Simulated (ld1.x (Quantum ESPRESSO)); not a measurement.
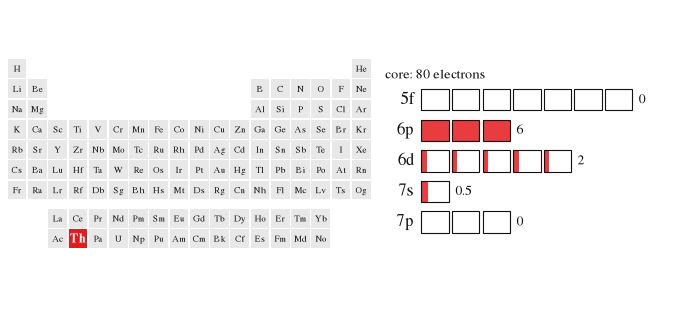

**Figure 1.** Left, the place of thorium in the periodic table; right, the valence shells of the reference configuration: a box for each of the 2l + 1 orbitals, shaded by the share of the shell that is filled, with the electron count at the right.

# Th: pseudopotential generation

Thorium (Th, Z = 90), core [Xe] 4f14 5d10 6s2, reference valence 5f0 6p6 6d2 7s0.5 7p0 (an ion of charge +1.5), valence charge 10. Level asked for: PAW potential, PBE, scalar-relativistic, made with ld1.x (Quantum ESPRESSO) 7.5.

**Input**
```
 &input
   title='Th', zed=90., rel=1, dft='PBE', iswitch=3,
   config='[Rn] 5f0 6d2 7s0.5 7p0',
   nld=4, rlderiv=3.95, eminld=-4.0, emaxld=5.0, deld=0.02
 /
 &inputp
   pseudotype=3, lpaw=.true., tm=.true., lloc=-2, rcloc=2.70,
   nlcc=.true., new_core_ps=.true., rcore=1.45,
   which_augfun='PSQ', rmatch_augfun=1.05,
   file_pseudopw='Th.UPF', file_wfcaegen='ae.wfc', file_wfcncgen='nc.wfc', file_beta='beta', file_chi='chi', file_wfcusgen='us.wfc'
 /
8
7S  1  0   0.50   0.00  2.60  3.10  0.0
7S  1  0   0.00   2.40  2.60  3.10  0.0
6P  2  1   6.00   0.00  2.35  2.85  0.0
7P  3  1   0.00   0.00  2.35  2.85  0.0
6D  3  2   2.00   0.00  2.70  3.65  0.0
6D  3  2   0.00   4.40  2.70  3.65  0.0
5F  4  3   0.00   0.00  1.45  1.50  0.0
5F  4  3   0.00   3.30  1.45  1.50  0.0
 &test
   configts(1)='5f0 6p6 6d2 7s0.5 7p0'
 /
```

Hardware: 1 CPU thread, shared host.

Command:
```bash
ld1.x < Th.in > Th.out
```

**Output**
```
     Program LD1 v.7.5
     --------------------------- All-electron run ----------------------------

     Th
     scalar relativistic calculation

     atomic number is 90.00
     dft =PBE   lsd =0 sic =0 latt =0  beta=0.20 tr2=1.0E-14
     Exchange-correlation= PBE
                           (   1   4   3   4   0   0   0)
     mesh =1289 r(mesh) =  99.50325 a.u. xmin = -7.00 dx = 0.01250
     1 Ry =  13.60569312 eV, c = 137.03599908

     n l     nl                  e(Ry)          e(Ha)          e(eV)
     1 0     1S 1( 2.00)     -8090.2392     -4045.1196   -110073.3112
     2 0     2S 1( 2.00)     -1500.7485      -750.3742    -20418.7233
     2 1     2P 1( 6.00)     -1255.3173      -627.6587    -17079.4621
     3 0     3S 1( 2.00)      -376.6555      -188.3277     -5124.6587
     3 1     3P 1( 6.00)      -308.1665      -154.0833     -4192.8189
     4 0     4S 1( 2.00)       -95.2240       -47.6120     -1295.5891
     4 1     4P 1( 6.00)       -72.8432       -36.4216      -991.0816
     3 2     3D 1(10.00)      -246.9198      -123.4599     -3359.5154
     5 0     5S 1( 2.00)       -21.5123       -10.7562      -292.6902
     5 1     5P 1( 6.00)       -14.6985        -7.3493      -199.9834
     4 2     4D 1(10.00)       -49.6910       -24.8455      -676.0808
     6 0     6S 1( 2.00)        -4.0608        -2.0304       -55.2495
     5 2     5D 1(10.00)        -7.3717        -3.6858      -100.2970
     4 3     4F 1(14.00)       -24.9044       -12.4522      -338.8413
     6 1     6P 1( 6.00)        -2.4000        -1.2000       -32.6540
     5 3     5F 1( 0.00)        -0.9633        -0.4816       -13.1063
     6 2     6D 1( 2.00)        -0.8597        -0.4299       -11.6970
     7 0     7S 1( 0.50)        -0.8943        -0.4471       -12.1671
     7 1     7P 1( 0.00)        -0.5748        -0.2874        -7.8204

     final scf error:  4.3E-15 reached in  38 iterations

     Etot =  -52894.330380 Ry,  -26447.165190 Ha, -719664.027101 eV

     Ekin =   61731.248572 Ry,   30865.624286 Ha,  839896.424176 eV
     Encl = -133405.669276 Ry,  -66702.834638 Ha,-1815076.597042 eV
     Eh   =   19686.494981 Ry,    9843.247490 Ha,  267848.409375 eV
     Exc  =    -906.404657 Ry,    -453.202329 Ha,  -12332.263608 eV

     normalization and overlap integrals

     s(1S/1S) =  1.000000  <r> =   0.0141  <r2> =    0.0003  r(max) =   0.0084
     s(2S/2S) =  1.000000  <r> =   0.0592  <r2> =    0.0042  r(max) =   0.0498
     s(2P/2P) =  1.000000  <r> =   0.0549  <r2> =    0.0037  r(max) =   0.0423
     s(3S/3S) =  1.000000  <r> =   0.1527  <r2> =    0.0267  r(max) =   0.1405
     s(3P/3P) =  1.000000  <r> =   0.1565  <r2> =    0.0284  r(max) =   0.1441
     s(4S/4S) =  1.000000  <r> =   0.3316  <r2> =    0.1240  r(max) =   0.3167
     s(4P/4P) =  1.000000  <r> =   0.3565  <r2> =    0.1442  r(max) =   0.3371
     s(3D/3D) =  1.000000  <r> =   0.1422  <r2> =    0.0236  r(max) =   0.1165
     s(5S/5S) =  1.000000  <r> =   0.6971  <r2> =    0.5430  r(max) =   0.6621
     s(5P/5P) =  1.000000  <r> =   0.7848  <r2> =    0.6908  r(max) =   0.7318
     s(4D/4D) =  1.000000  <r> =   0.3707  <r2> =    0.1581  r(max) =   0.3371
     s(6S/6S) =  1.000000  <r> =   1.5336  <r2> =    2.6235  r(max) =   1.4193
     s(5D/5D) =  1.000000  <r> =   0.9285  <r2> =    0.9789  r(max) =   0.8292
     s(4F/4F) =  1.000000  <r> =   0.3702  <r2> =    0.1610  r(max) =   0.2975
     s(6P/6P) =  1.000000  <r> =   1.8682  <r2> =    3.9144  r(max) =   1.6698
     s(5F/5F) =  1.000000  <r> =   1.5620  <r2> =    2.9974  r(max) =   1.1476
     s(6D/6D) =  1.000000  <r> =   2.8294  <r2> =    9.1750  r(max) =   2.3401
     s(7S/7S) =  1.000000  <r> =   3.6752  <r2> =   15.0576  r(max) =   3.3207
     s(7P/7P) =  1.000000  <r> =   4.7397  <r2> =   25.0267  r(max) =   4.2639

     ------------------------ End of All-electron run ------------------------

     --------------------- Generating PAW atomic setup --------------------

      Generating local potential from pseudized AE potential:
      Matching radius rcloc =   2.7000
      Enforcing V''(0)=0 (lloc=-2)

      Local pseudo, rcloc= 2.719 Estimated cut-off energy=     4.32 Ry

      Computing core charge for nlcc:

       r > 1.46 : true rho core
      Core charge pseudized with two Bessel functions
      Integrated core pseudo-charge :  17.76
      Wfc-us  7S rcutus= 3.081  Estimated cut-off energy=    12.79 Ry
      Wfc-us  7S rcutus= 3.081  Estimated cut-off energy=     9.27 Ry
      Wfc-us  6P rcutus= 2.858  Estimated cut-off energy=    10.54 Ry
      Wfc-us  7P rcutus= 2.858  Estimated cut-off energy=    19.44 Ry
      Wfc-us  6D rcutus= 3.670  Estimated cut-off energy=     8.77 Ry
      Wfc-us  6D rcutus= 3.670  Estimated cut-off energy=    14.36 Ry
      Wfc-us  5F rcutus= 1.492  Estimated cut-off energy=    69.74 Ry
      Wfc-us  5F rcutus= 1.492  Estimated cut-off energy=   105.42 Ry

     Required augmentation: PSQ   radius:    1.050000

     Q pseudized with Bessel functions
     Expected ecutrho=     536.4540 due to l1=  3   l2=  3

 %%%%%%%%%%%%%%%%%%%%%%%%%%%%%%%%%%%%%%%%%%%%%%%%%%%%%%%%%%%%%%%%%%%%%%%%%%%%%%
     Error in routine new_paw_hamiltonian (1):
     negative rho
 %%%%%%%%%%%%%%%%%%%%%%%%%%%%%%%%%%%%%%%%%%%%%%%%%%%%%%%%%%%%%%%%%%%%%%%%%%%%%%

     stopping ...
```

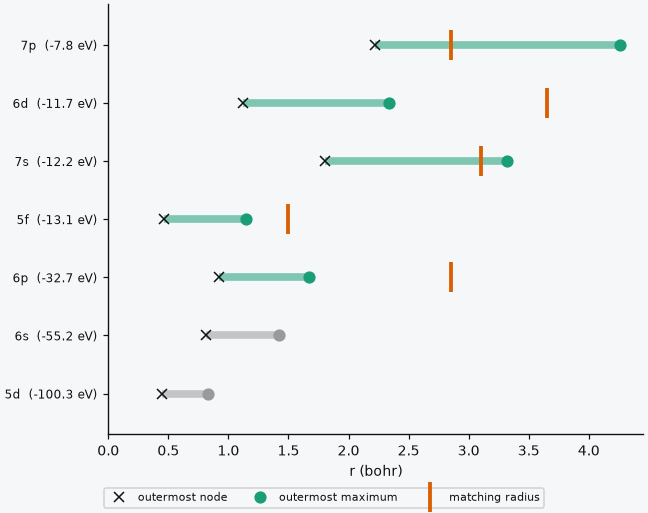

**Figure 2.** Outer shells of the all-electron reference atom: each bar runs from the outermost node (or the nucleus) to the outermost maximum of u(r); the tick is the radius chosen for the pseudo-wave. Shells without a tick have no pseudo-wave of their own. Levels, nodes and maxima are from ld1.x, scalar-relativistic.

- Radii against the shells: 6p: 2.85 bohr, outside the maximum; 5f: 1.50 bohr, outside the maximum; 7s: 3.10 bohr, between node and maximum; 6d: 3.65 bohr, outside the maximum; 7p: 2.85 bohr, between node and maximum.

**Outcome**

```tsv
quantity	value
outcome	ended with an error
```

**Diagnosis**

The generator stopped with the message “new_paw_hamiltonian: negative rho”. In words: the spherical valence density built from the smooth waves and the augmentation charge turned negative at some radius.

Timing: the run behind this lasted 0.22 s of wall time on one thread (processor not recorded).
